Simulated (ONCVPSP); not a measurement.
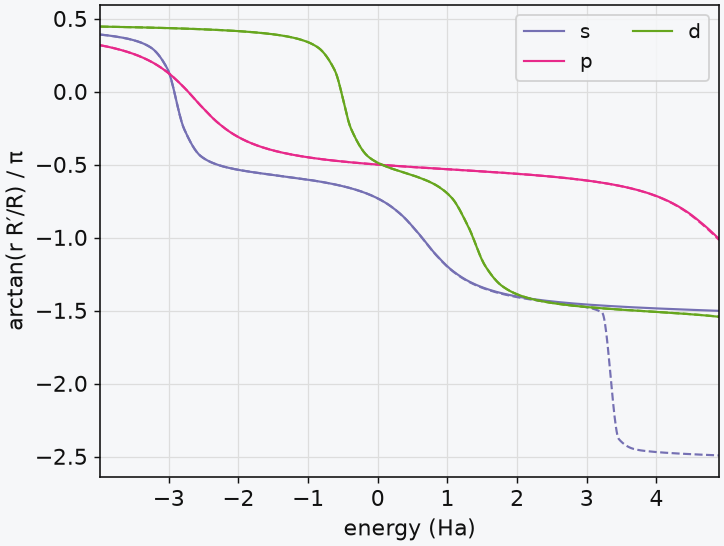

Unwrapped phase arctan(r R′/R) in units of π against energy, all-electron (solid) and pseudo (dashed); the pseudo phase is matched to the all-electron one at the reference energy. Here R(r) is the radial function. A near-vertical step is a level narrower than the spacing of the points behind the curves.

ONCVPSP 4.0.1 input (lines: element, Z, core and valence counts, functional; n l f; lmax; l rc ep ncon nbas qcut; lloc lpopt rc5 dvloc0; l nproj debl; icmod fcfact rcfact), LDA (Perdew-Zunger), non-relativistic:

```
  Re 75.00   10    4        3      upf
    1    0    2.00
    2    0    2.00
    2    1    6.00
    3    0    2.00
    3    1    6.00
    3    2   10.00
    4    0    2.00
    4    1    6.00
    4    2   10.00
    4    3   14.00
    5    0    2.00
    5    1    6.00
    5    2    5.00
    6    0    2.00
    2
    0    1.90    0.00    4    7    5.30
    1    1.50    0.00    4    8   10.90
    2    2.45    0.00    4    9    6.10
    4    5    1.30    0.00
    0    2    0.70
    1    2    3.30
    2    2    2.80
    2    0.50    0.80
```

### Does the potential have spurious states?

Going away from the reference energies, the phases part by more than π/2 in: s at about 3.3 Ha (above its reference energy, pseudo phase lower, at the flagged ghost). Such a step is either a state that only one of the two atoms has or an ordinary level shifted in energy. The separate test gives: no bound ghost flagged; GHOST(+) flagged for s at 96.6 eV.

### How far from the reference energy is each channel transferable, at a tolerance of 0.05 rad?

s: up to about 2.9 Ha; p: over the whole range drawn; d: over the whole range drawn.

Time and hardware: the ONCVPSP run behind this needed 4.8 s of wall time on one thread (processor not recorded).
